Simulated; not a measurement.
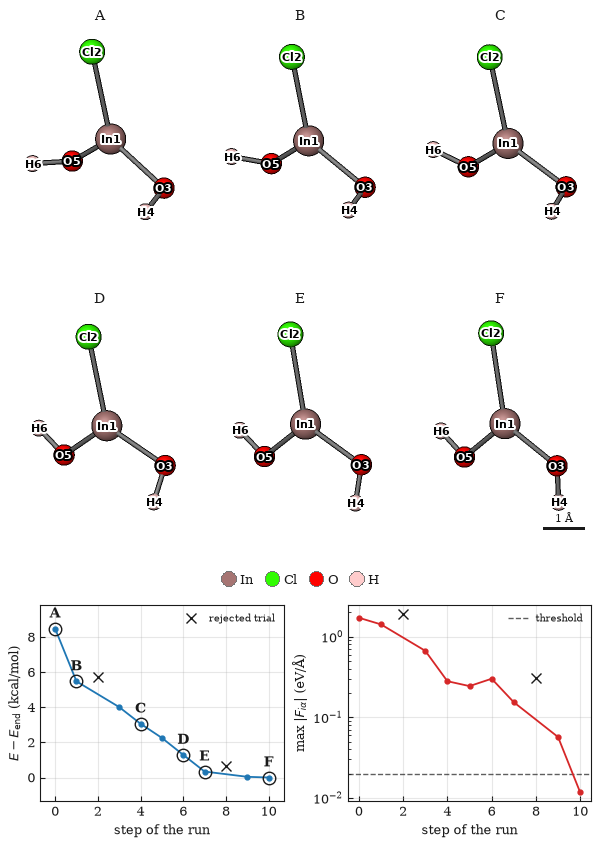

Frames of a relaxation of InH₂O₂Cl, marked on the history of the run. The picture is a ball-and-stick view, seen from a free direction.

The run prepares the start of a later molecular dynamics calculation, from a guessed geometry.

Method: RKS r2SCAN/def2-SVP.

Input file:
```yaml
crystal:
  periodic: [false, false, false]
  atoms:
    - { symbol: In, position_ang: [0.0, 0.0, 0.0] }
    - { symbol: Cl, position_ang: [0.0, 0.0, 2.44] }
    - { symbol: O, position_ang: [1.7233, 0.0, -0.995] }
    - { symbol: H, position_ang: [2.0232, -0.9519, -1.1499] }
    - { symbol: O, position_ang: [-1.7233, 0.0, -0.995] }
    - { symbol: H, position_ang: [-2.233, -0.8467, -0.7865] }
basis:
  gaussian: { orbitals: def2-SVP }
hamiltonian:
  xc: r2scan
relax:
  f_tol: 0.02
  max_steps: 40
```

Command:
```bash
dft run input.yaml --threads 1 --pin off --max-ram 2048MiB --backend cpu --events-out ev --progress --plain --runs-dir out
```

Describe the path.

Answer. H4 moves most after the best rigid fit: 0.67 Å. Largest moves by element: H 0.67 Å, O 0.53 Å, In 0.26 Å, Cl 0.26 Å. Some distances before and after: In1–Cl2 2.440 → 2.339 Å, O3–H4 1.010 → 0.969 Å. Among other motions, groups turn about In1–O3 by about 90°, In1–O5 by about 65°. After 8 accepted moves (10 points after the start) the energy has fallen by 8.48 kcal/mol. Largest force component: 1.7 eV/Å at the start, 0.012 eV/Å at the end. The line search rejected the trial steps at points 2, 8 of the run, counted from 0. The run took 30 s on 1 thread of Intel(R) Xeon(R) 6975P-C (Granite Rapids), on a shared host, peak memory 0.16 GiB. From step 0 to 1: H6 moves most (0.19 Å), energy −3.01 kcal/mol. From step 1 to 4: H6 moves most (0.19 Å), energy −2.41 kcal/mol. From step 4 to 6: H4 moves most (0.33 Å), energy −1.77 kcal/mol. From step 6 to 7: H4 moves most (0.20 Å), energy −0.95 kcal/mol. From step 7 to 10: H4 moves most (0.15 Å), energy −0.34 kcal/mol.

```
step  E − E(0), kcal/mol  largest force component, eV/Å      note
   0                0.00                         1.7154          
   1               -3.01                         1.4189          
   2               -2.75                         1.9269  rejected
   3               -4.47                         0.6675          
   4               -5.42                         0.2800          
   5               -6.23                         0.2436          
   6               -7.19                         0.3006          
   7               -8.14                         0.1537          
   8               -7.81                         0.3063  rejected
   9               -8.44                         0.0569          
  10               -8.48                         0.0117
```
